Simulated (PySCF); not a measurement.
## Geometry relaxation, with input and output: CH9ClSi3

CH9ClSi3, computed with PBE0-D3(BJ)/def2-SVP geometry optimisation, gas phase (PySCF 2.14.0).

It belongs to a series of runs on one base structure; here: constitutional isomer.

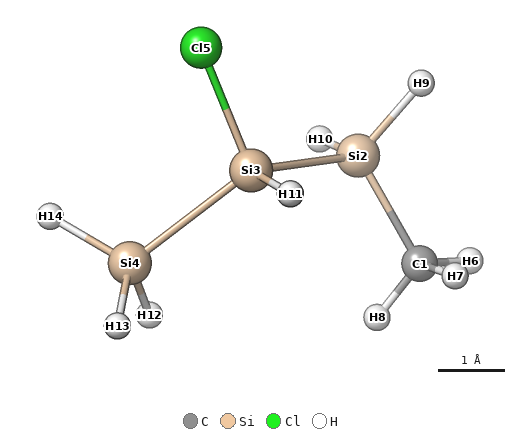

Fig. 1: The starting structure (ball-and-stick view, seen at a tilt; atoms are numbered from 1 in the order of the input). Bond lengths as drawn: Cl–Si 2.06 Å, C–H 1.06 to 1.10 Å, C–Si 1.90 Å, H–Si 1.43 to 1.48 Å and Si–Si 2.32 to 2.37 Å.

## Key numbers

| quantity | value |
| --- | --- |
| outcome | converged |
| total energy | −1371.241123 hartree |
| dipole moment | 2.35 D |
| point group | C1 |
| hardware | 1 CPU thread, shared host |
| wall time | 2.4 min |
| peak memory | 0.51 GiB |

## Input file
```
{"job": {"xc": "PBE0", "basis": "def2-SVP", "d3": "d3bj", "grid": 1, "shake": 0.01, "kind": "geom"}, "charge": 0, "multiplicity": 1}
C     -2.122350    -0.818560     0.010880
Si    -1.268500     0.435410     1.151210
Si     0.715710     1.069260     0.126110
Si     2.479360    -0.501640    -0.021540
Cl     1.459290     2.700490     1.142440
H     -3.053220    -1.171580     0.461580
H     -2.412250    -0.334620    -0.936350
H     -1.490930    -1.638180    -0.225250
H     -2.206100     1.537160     1.464370
H     -1.031590    -0.239190     2.449840
H      0.459010     1.629650    -1.195030
H      1.936770    -1.828540     0.350510
H      2.965140    -0.627270    -1.381060
H      3.562480    -0.227470     0.874570
```

The first line tells a small driver script what to run in PySCF; the rest is the geometry in Å.

Launch command:
```bash
OMP_NUM_THREADS=1 python <driver script> task.json out
```

## Log
```
step   0  E = -1371.23053209  max force = 0.029754
step   1  E = -1371.23870908  max force = 0.004467
step   2  E = -1371.23903374  max force = 0.001463
step   3  E = -1371.23912645  max force = 0.000493
step   4  E = -1371.23917073  max force = 0.000888
step   5  E = -1371.23931922  max force = 0.001759
step   6  E = -1371.23948068  max force = 0.001952
step   7  E = -1371.23977864  max force = 0.001299
step   8  E = -1371.24034907  max force = 0.002056
step   9  E = -1371.24036207  max force = 0.003645
step  10  E = -1371.24059393  max force = 0.002351
step  11  E = -1371.24086410  max force = 0.000781
step  12  E = -1371.24095019  max force = 0.001237
step  13  E = -1371.24101847  max force = 0.000853
step  14  E = -1371.24105316  max force = 0.000632
step  15  E = -1371.24108922  max force = 0.000539
step  16  E = -1371.24111241  max force = 0.000592
step  17  E = -1371.24112288  max force = 0.000423
optimisation converged
```

## Trajectory as extended XYZ (Å, eV, eV/Å), 16 of the 18 frames kept, from step=0 to step=17
```
14
Properties=species:S:1:pos:R:3:forces:R:3 step=0 energy=-37313.08333
C    -2.1223   -0.8186    0.0109   -0.7542   1.5300   0.0271
Si   -1.2685    0.4354    1.1512   -0.4383  -0.8432  -0.1679
Si    0.7157    1.0693    0.1261    0.3914  -0.0592   0.2824
Si    2.4794   -0.5016   -0.0215   -1.3709  -0.3083   0.0383
Cl    1.4593    2.7005    1.1424    0.3361   0.5616   0.5172
H    -3.0532   -1.1716    0.4616   -0.1348  -0.2172   0.2051
H    -2.4122   -0.3346   -0.9364    0.0799   0.0223  -0.0091
H    -1.4909   -1.6382   -0.2253    0.8251  -1.1972  -0.2194
H    -2.2061    1.5372    1.4644    0.0017   0.4104  -0.1223
H    -1.0316   -0.2392    2.4498    0.2831  -0.0761   0.2513
H     0.4590    1.6297   -1.1950   -0.2850   0.0158  -0.7937
H     1.9368   -1.8285    0.3505   -0.1365  -0.3285   0.0825
H     2.9651   -0.6273   -1.3811    0.3138   0.0601  -0.8681
H     3.5625   -0.2275    0.8746    0.8885   0.4296   0.7766
14
Properties=species:S:1:pos:R:3:forces:R:3 step=1 energy=-37313.30584
C    -2.1175   -0.8277    0.0095    0.2051  -0.1111  -0.1327
Si   -1.2289    0.4048    1.1282   -0.0666   0.0204   0.0729
Si    0.7462    1.1673    0.1163    0.0197   0.1599   0.0263
Si    2.3577   -0.5453   -0.0034    0.0814   0.0442  -0.0040
Cl    1.5491    2.7820    1.2013   -0.0953  -0.2297  -0.0959
H    -3.0294   -1.2100    0.4906    0.0083  -0.0330   0.0690
H    -2.4167   -0.3509   -0.9348    0.0057   0.0380  -0.0450
H    -1.4635   -1.6868   -0.2378   -0.1488   0.1516   0.0917
H    -2.0980    1.5863    1.4210   -0.0250  -0.0012  -0.0014
H    -0.8724   -0.2449    2.4291    0.0315   0.0194  -0.0007
H     0.4537    1.6874   -1.2601    0.0068  -0.0503   0.0466
H     1.7689   -1.8691    0.3705   -0.0637   0.0126   0.0161
H     2.8683   -0.6548   -1.4050    0.0699   0.0005   0.0292
H     3.4743   -0.2345    0.9445   -0.0291  -0.0213  -0.0723
14
Properties=species:S:1:pos:R:3:forces:R:3 step=2 energy=-37313.31467
C    -2.1096   -0.8236    0.0121    0.0230  -0.0087  -0.0663
Si   -1.2328    0.4121    1.1321   -0.0188   0.0346   0.0469
Si    0.7396    1.1632    0.1087    0.0175   0.0536   0.0213
Si    2.3567   -0.5455   -0.0116   -0.0002   0.0077  -0.0213
Cl    1.5426    2.7598    1.2020   -0.0276  -0.0752  -0.0267
H    -3.0170   -1.2109    0.5001    0.0042  -0.0107   0.0112
H    -2.4090   -0.3493   -0.9355    0.0052  -0.0003   0.0164
H    -1.4555   -1.6776   -0.2253   -0.0209   0.0095   0.0261
H    -2.1092    1.5899    1.4218   -0.0031  -0.0067  -0.0055
H    -0.8667   -0.2303    2.4339    0.0160   0.0124  -0.0009
H     0.4478    1.6808   -1.2651   -0.0098  -0.0162  -0.0063
H     1.7469   -1.8614    0.3602   -0.0257   0.0050   0.0002
H     2.8906   -0.6596   -1.4039    0.0377   0.0003   0.0166
H     3.4673   -0.2437    0.9406    0.0022  -0.0051  -0.0116
14
Properties=species:S:1:pos:R:3:forces:R:3 step=3 energy=-37313.31720
C    -2.1019   -0.8243    0.0184   -0.0247   0.0135   0.0171
Si   -1.2342    0.4225    1.1343    0.0058   0.0043   0.0065
Si    0.7358    1.1647    0.1008    0.0064  -0.0098  -0.0109
Si    2.3501   -0.5473   -0.0210   -0.0253  -0.0090  -0.0149
Cl    1.5433    2.7450    1.2036    0.0129   0.0213   0.0102
H    -3.0062   -1.2150    0.5101   -0.0031   0.0017  -0.0089
H    -2.4020   -0.3571   -0.9319   -0.0010  -0.0031   0.0053
H    -1.4443   -1.6763   -0.2081    0.0233  -0.0247  -0.0025
H    -2.1157    1.5974    1.4181   -0.0004  -0.0011  -0.0069
H    -0.8583   -0.2089    2.4386    0.0050   0.0072   0.0015
H     0.4439    1.6818   -1.2728   -0.0117   0.0009  -0.0076
H     1.7180   -1.8567    0.3390   -0.0007  -0.0018  -0.0096
H     2.9108   -0.6615   -1.4026    0.0114   0.0023   0.0047
H     3.4527   -0.2604    0.9435    0.0022  -0.0016   0.0161
14
Properties=species:S:1:pos:R:3:forces:R:3 step=5 energy=-37313.32244
C    -2.0624   -0.8476    0.0738   -0.0190  -0.0071   0.0844
Si   -1.2272    0.4728    1.1305    0.0318  -0.0427  -0.0393
Si    0.7330    1.1908    0.0629   -0.0127  -0.0606  -0.0337
Si    2.2974   -0.5660   -0.0643    0.0079  -0.0128   0.0254
Cl    1.5742    2.7296    1.1929    0.0435   0.0904   0.0068
H    -2.9611   -1.2381    0.5763   -0.0037   0.0192  -0.0098
H    -2.3643   -0.4359   -0.9007    0.0016  -0.0120  -0.0147
H    -1.3802   -1.6942   -0.0979    0.0082   0.0042  -0.0275
H    -2.1322    1.6395    1.3661   -0.0042   0.0068  -0.0040
H    -0.8188   -0.0875    2.4571   -0.0156   0.0027   0.0078
H     0.4422    1.7204   -1.3068   -0.0036   0.0177   0.0135
H     1.5780   -1.8586    0.1756    0.0266  -0.0105  -0.0209
H     2.9804   -0.6407   -1.3920   -0.0304   0.0169  -0.0190
H     3.3326   -0.3806    0.9966   -0.0305  -0.0123   0.0311
14
Properties=species:S:1:pos:R:3:forces:R:3 step=6 energy=-37313.32683
C    -2.0226   -0.8730    0.1409   -0.0040  -0.0142   0.1004
Si   -1.2175    0.5229    1.1217    0.0398  -0.0585  -0.0524
Si    0.7345    1.2158    0.0223   -0.0162  -0.0741  -0.0233
Si    2.2436   -0.5874   -0.1077    0.0303  -0.0130   0.0476
Cl    1.6118    2.7232    1.1675    0.0524   0.1004  -0.0104
H    -2.9175   -1.2544    0.6567   -0.0037   0.0273  -0.0021
H    -2.3240   -0.5262   -0.8586    0.0038  -0.0157  -0.0226
H    -1.3192   -1.7128    0.0263   -0.0154   0.0219  -0.0376
H    -2.1461    1.6805    1.3006   -0.0069   0.0102  -0.0014
H    -0.7831    0.0449    2.4721   -0.0293  -0.0023   0.0107
H     0.4475    1.7607   -1.3421    0.0005   0.0150   0.0209
H     1.4504   -1.8562   -0.0215    0.0396  -0.0172  -0.0238
H     3.0539   -0.6133   -1.3635   -0.0428   0.0337  -0.0310
H     3.1801   -0.5208    1.0554   -0.0483  -0.0135   0.0252
14
Properties=species:S:1:pos:R:3:forces:R:3 step=7 energy=-37313.33494
C    -1.9935   -0.8969    0.2222    0.0212  -0.0134   0.0668
Si   -1.2070    0.5703    1.1089    0.0368  -0.0400  -0.0391
Si    0.7411    1.2312   -0.0210   -0.0156  -0.0619   0.0080
Si    2.1998   -0.6108   -0.1522    0.0382  -0.0133   0.0515
Cl    1.6558    2.7210    1.1227    0.0412   0.0621  -0.0343
H    -2.8891   -1.2526    0.7546   -0.0018   0.0282   0.0120
H    -2.2906   -0.6235   -0.8011    0.0049  -0.0132  -0.0196
H    -1.2788   -1.7338    0.1681   -0.0345   0.0269  -0.0326
H    -2.1553    1.7205    1.2200   -0.0058   0.0123   0.0017
H    -0.7571    0.1856    2.4837   -0.0359  -0.0084   0.0112
H     0.4588    1.7896   -1.3806   -0.0024  -0.0023   0.0164
H     1.3643   -1.8510   -0.2549    0.0375  -0.0101  -0.0280
H     3.1438   -0.5721   -1.3101   -0.0344   0.0467  -0.0248
H     2.9995   -0.6738    1.1098   -0.0492  -0.0137   0.0109
14
Properties=species:S:1:pos:R:3:forces:R:3 step=8 energy=-37313.35047
C    -1.9445   -0.9327    0.4197    0.1057  -0.0587  -0.0929
Si   -1.1845    0.6636    1.0700    0.0154   0.0745   0.0197
Si    0.7639    1.2445   -0.1148    0.0009   0.0212   0.0821
Si    2.1177   -0.6695   -0.2468    0.0385  -0.0092   0.0310
Cl    1.7606    2.7102    1.0086   -0.0282  -0.0935  -0.0774
H    -2.8509   -1.2067    0.9797    0.0093   0.0206   0.0554
H    -2.2218   -0.8344   -0.6411    0.0031   0.0101  -0.0041
H    -1.2203   -1.7601    0.5041   -0.0717   0.0242   0.0039
H    -2.1685    1.7890    1.0187    0.0010   0.0131   0.0093
H    -0.7239    0.4973    2.4846   -0.0348  -0.0159   0.0072
H     0.5007    1.8335   -1.4638   -0.0230  -0.0505  -0.0081
H     1.3067   -1.7948   -0.8123   -0.0133   0.0138  -0.0160
H     3.3423   -0.5005   -1.0856   -0.0039   0.0505   0.0157
H     2.5142   -1.0357    1.1490    0.0009  -0.0002  -0.0258
14
Properties=species:S:1:pos:R:3:forces:R:3 step=9 energy=-37313.35082
C    -1.9933   -0.9221    0.3770    0.0978  -0.0493  -0.1817
Si   -1.1888    0.6265    1.0841   -0.0141   0.1176   0.0657
Si    0.7656    1.2158   -0.0835   -0.0164   0.0984   0.0870
Si    2.1743   -0.6559   -0.2129    0.0631   0.0306  -0.0004
Cl    1.7457    2.7405    0.9822   -0.0777  -0.1875  -0.0834
H    -2.9064   -1.1796    0.9334    0.0057  -0.0076   0.0536
H    -2.2729   -0.7755   -0.6783   -0.0082   0.0279   0.0202
H    -1.3019   -1.7795    0.4183   -0.0484   0.0240   0.0514
H    -2.1459    1.7774    1.0616    0.0106  -0.0024   0.0092
H    -0.7639    0.3975    2.5013   -0.0040  -0.0070   0.0007
H     0.4845    1.7791   -1.4392   -0.0379  -0.0725  -0.0324
H     1.4006   -1.8540   -0.6694   -0.0442   0.0319  -0.0161
H     3.3027   -0.4334   -1.1670    0.0388  -0.0037   0.0560
H     2.6914   -0.9328    1.1626    0.0349  -0.0004  -0.0299
14
Properties=species:S:1:pos:R:3:forces:R:3 step=10 energy=-37313.35713
C    -1.9686   -0.9255    0.4056    0.0493  -0.0204  -0.1209
Si   -1.1860    0.6478    1.0840   -0.0164   0.0763   0.0486
Si    0.7587    1.2171   -0.1022    0.0045   0.0649   0.0723
Si    2.1536   -0.6643   -0.2282    0.0291   0.0171  -0.0162
Cl    1.7576    2.7267    0.9593   -0.0443  -0.1100  -0.0584
H    -2.8797   -1.1801    0.9671    0.0013  -0.0093   0.0316
H    -2.2464   -0.8035   -0.6532   -0.0083   0.0176   0.0194
H    -1.2697   -1.7743    0.4712   -0.0241   0.0121   0.0363
H    -2.1548    1.7877    1.0382    0.0065  -0.0016   0.0064
H    -0.7556    0.4539    2.5047   -0.0075  -0.0099  -0.0014
H     0.4704    1.7741   -1.4590   -0.0278  -0.0609  -0.0297
H     1.3737   -1.8311   -0.7528   -0.0115   0.0284  -0.0148
H     3.3286   -0.4326   -1.1218    0.0224  -0.0039   0.0427
H     2.6099   -0.9922    1.1571    0.0268  -0.0004  -0.0160
14
Properties=species:S:1:pos:R:3:forces:R:3 step=11 energy=-37313.36448
C    -1.9480   -0.9249    0.4487   -0.0310   0.0291  -0.0147
Si   -1.1862    0.6745    1.0932   -0.0232   0.0049   0.0188
Si    0.7433    1.2016   -0.1272    0.0235   0.0101   0.0352
Si    2.1472   -0.6732   -0.2448   -0.0242   0.0177  -0.0333
Cl    1.7713    2.7153    0.8865   -0.0014   0.0071  -0.0104
H    -2.8585   -1.1685    1.0176   -0.0001  -0.0163  -0.0047
H    -2.2239   -0.8298   -0.6129   -0.0047   0.0006   0.0099
H    -1.2470   -1.7673    0.5453    0.0175  -0.0067   0.0125
H    -2.1666    1.8019    1.0116    0.0061   0.0062   0.0005
H    -0.7614    0.5251    2.5206    0.0007  -0.0128  -0.0054
H     0.4262    1.7203   -1.4934   -0.0091  -0.0402  -0.0223
H     1.3909   -1.8069   -0.8676    0.0206   0.0082  -0.0091
H     3.3735   -0.3971   -1.0518    0.0093  -0.0093   0.0170
H     2.5309   -1.0672    1.1444    0.0161   0.0013   0.0059
14
Properties=species:S:1:pos:R:3:forces:R:3 step=12 energy=-37313.36682
C    -1.9660   -0.9177    0.4417   -0.0636   0.0445   0.0484
Si   -1.1929    0.6665    1.1117   -0.0232  -0.0320  -0.0008
Si    0.7284    1.1777   -0.1251    0.0258  -0.0331   0.0025
Si    2.1815   -0.6614   -0.2335   -0.0376   0.0261  -0.0223
Cl    1.7513    2.7280    0.8295    0.0109   0.0577   0.0119
H    -2.8757   -1.1636    1.0115    0.0009  -0.0151  -0.0199
H    -2.2466   -0.8001   -0.6160    0.0029  -0.0102  -0.0002
H    -1.2724   -1.7672    0.5248    0.0305  -0.0110  -0.0061
H    -2.1641    1.8021    1.0375    0.0109   0.0135  -0.0021
H    -0.7779    0.4983    2.5396    0.0103  -0.0126  -0.0069
H     0.3796    1.6435   -1.5034    0.0023  -0.0197  -0.0120
H     1.4497   -1.8243   -0.8301    0.0248  -0.0008  -0.0084
H     3.3818   -0.3512   -1.0667    0.0069  -0.0093   0.0029
H     2.6150   -1.0267    1.1486   -0.0018   0.0019   0.0129
14
Properties=species:S:1:pos:R:3:forces:R:3 step=14 energy=-37313.36962
C    -2.0170   -0.9133    0.4423   -0.0182   0.0074   0.0273
Si   -1.2015    0.6424    1.1264   -0.0066  -0.0142  -0.0096
Si    0.7128    1.1400   -0.1310    0.0015  -0.0274  -0.0325
Si    2.2439   -0.6340   -0.2157    0.0094   0.0151   0.0156
Cl    1.6975    2.7624    0.7435   -0.0105   0.0176   0.0144
H    -2.9242   -1.1577    1.0163    0.0047  -0.0012  -0.0012
H    -2.3083   -0.7710   -0.6094    0.0074  -0.0082  -0.0078
H    -1.3346   -1.7752    0.4998    0.0026   0.0028  -0.0105
H    -2.1418    1.8047    1.0666    0.0114   0.0101   0.0027
H    -0.7836    0.4490    2.5499    0.0120  -0.0084  -0.0028
H     0.3337    1.5281   -1.5266    0.0053   0.0068   0.0045
H     1.5829   -1.8419   -0.8034   -0.0051  -0.0024  -0.0018
H     3.4242   -0.2675   -1.0552    0.0010   0.0010  -0.0012
H     2.7079   -0.9620    1.1666   -0.0150   0.0009   0.0028
14
Properties=species:S:1:pos:R:3:forces:R:3 step=15 energy=-37313.37060
C    -2.0330   -0.9163    0.4361    0.0106  -0.0102  -0.0097
Si   -1.2013    0.6301    1.1199    0.0090   0.0064  -0.0030
Si    0.7123    1.1379   -0.1368   -0.0113  -0.0040  -0.0256
Si    2.2564   -0.6232   -0.2074    0.0277   0.0022   0.0204
Cl    1.6718    2.7715    0.7490   -0.0159  -0.0141  -0.0025
H    -2.9355   -1.1635    1.0157    0.0035   0.0044   0.0095
H    -2.3321   -0.7684   -0.6128    0.0021  -0.0011  -0.0029
H    -1.3508   -1.7795    0.4804   -0.0102   0.0067  -0.0018
H    -2.1290    1.8033    1.0762    0.0031   0.0018   0.0060
H    -0.7682    0.4235    2.5370    0.0033  -0.0049   0.0011
H     0.3406    1.5252   -1.5346    0.0026   0.0063   0.0076
H     1.6081   -1.8401   -0.7910   -0.0120   0.0002  -0.0001
H     3.4401   -0.2577   -1.0427   -0.0004   0.0065   0.0031
H     2.7123   -0.9389    1.1808   -0.0121  -0.0002  -0.0020
14
Properties=species:S:1:pos:R:3:forces:R:3 step=16 energy=-37313.37124
C    -2.0485   -0.9198    0.4346    0.0214  -0.0177  -0.0304
Si   -1.1986    0.6187    1.1119    0.0175   0.0165   0.0024
Si    0.7083    1.1321   -0.1519   -0.0153   0.0108  -0.0160
Si    2.2706   -0.6115   -0.1973    0.0242  -0.0090   0.0129
Cl    1.6402    2.7798    0.7387   -0.0050  -0.0182  -0.0074
H    -2.9432   -1.1667    1.0260    0.0002   0.0053   0.0108
H    -2.3602   -0.7683   -0.6101   -0.0045   0.0045   0.0029
H    -1.3679   -1.7851    0.4655   -0.0129   0.0042   0.0055
H    -2.1140    1.8020    1.0857   -0.0065  -0.0051   0.0077
H    -0.7460    0.4019    2.5216   -0.0039  -0.0016   0.0019
H     0.3417    1.5136   -1.5523    0.0000   0.0027   0.0053
H     1.6431   -1.8335   -0.7934   -0.0084   0.0022   0.0020
H     3.4672   -0.2359   -1.0094   -0.0008   0.0056   0.0054
H     2.6991   -0.9235    1.2004   -0.0060  -0.0003  -0.0029
14
Properties=species:S:1:pos:R:3:forces:R:3 step=17 energy=-37313.37152
C    -2.0532   -0.9211    0.4355    0.0140  -0.0100  -0.0217
Si   -1.1952    0.6156    1.1071    0.0111   0.0100   0.0001
Si    0.7057    1.1296   -0.1640   -0.0089   0.0109  -0.0044
Si    2.2753   -0.6077   -0.1918    0.0068  -0.0077   0.0026
Cl    1.6286    2.7819    0.7268    0.0039  -0.0067  -0.0046
H    -2.9425   -1.1657    1.0361   -0.0012   0.0036   0.0050
H    -2.3744   -0.7688   -0.6062   -0.0057   0.0047   0.0040
H    -1.3746   -1.7878    0.4606   -0.0063  -0.0002   0.0046
H    -2.1087    1.8005    1.0904   -0.0073  -0.0056   0.0060
H    -0.7323    0.3956    2.5132   -0.0040  -0.0005   0.0010
H     0.3409    1.5081   -1.5655   -0.0008  -0.0012   0.0016
H     1.6589   -1.8285   -0.8021   -0.0012   0.0007   0.0017
H     3.4838   -0.2243   -0.9822    0.0005   0.0017   0.0042
H     2.6792   -0.9234    1.2120   -0.0010   0.0003   0.0000
```

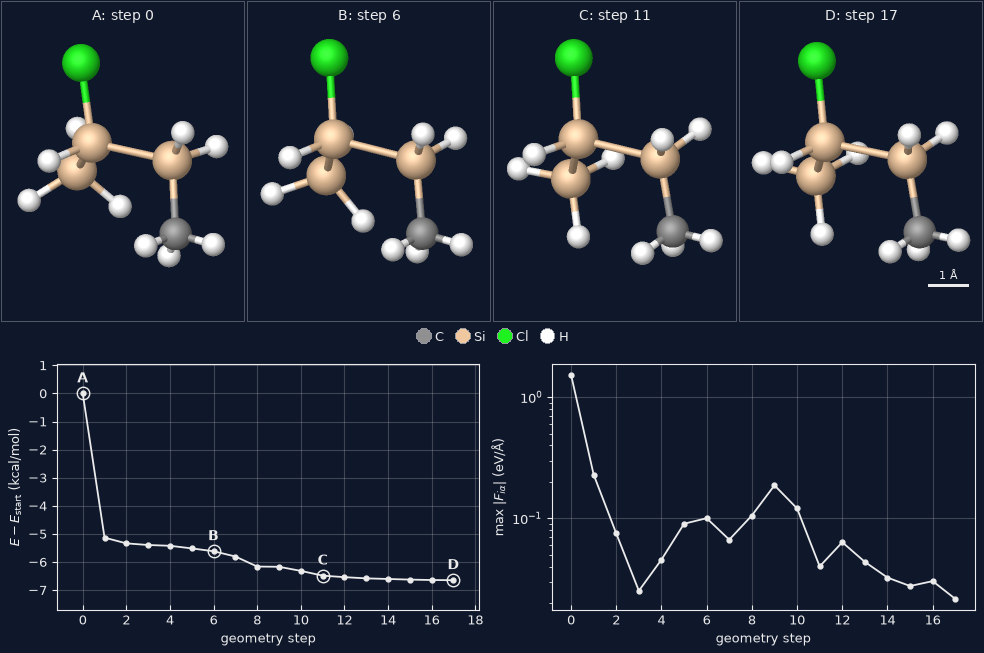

Fig. 2: Frames of the relaxation (ball-and-stick view, seen at a tilt) above the curves, on which the letters mark them (steps are counted from 0).

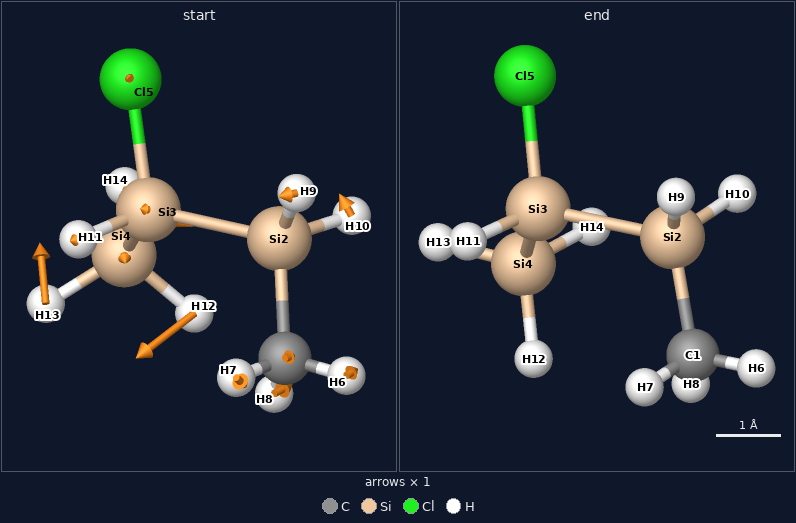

Fig. 3: Before (left) and after (right) the relaxation, at one scale (ball-and-stick view, seen at a tilt). The orange arrows give the displacements, at true length. After 17 geometry steps the energy has fallen by 6.65 kcal/mol. Largest force component: 1.5 eV/Å at the start, 0.022 eV/Å at the end. The atom that moves furthest after the best rigid fit is H12 (1.29 Å). Largest moves by element: H 1.29 Å, C 0.24 Å, Si 0.20 Å, Cl 0.11 Å. Among the contacts that change: Si4–H14 1.432 → 1.495 Å, Si4–H13 1.449 → 1.494 Å, C1–H8 1.061 → 1.101 Å, Si3–H11 1.458 → 1.497 Å. Among the angles that change: Si3–Si2–H9 115.6° → 108.4°, Si2–Si3–Si4 118.9° → 112.8°, Cl5–Si3–H11 101.9° → 107.8°. (Atoms are counted from 1 in the order of the input.)

Hardware: one thread of Arm Neoverse V1. The machine was shared with other jobs.
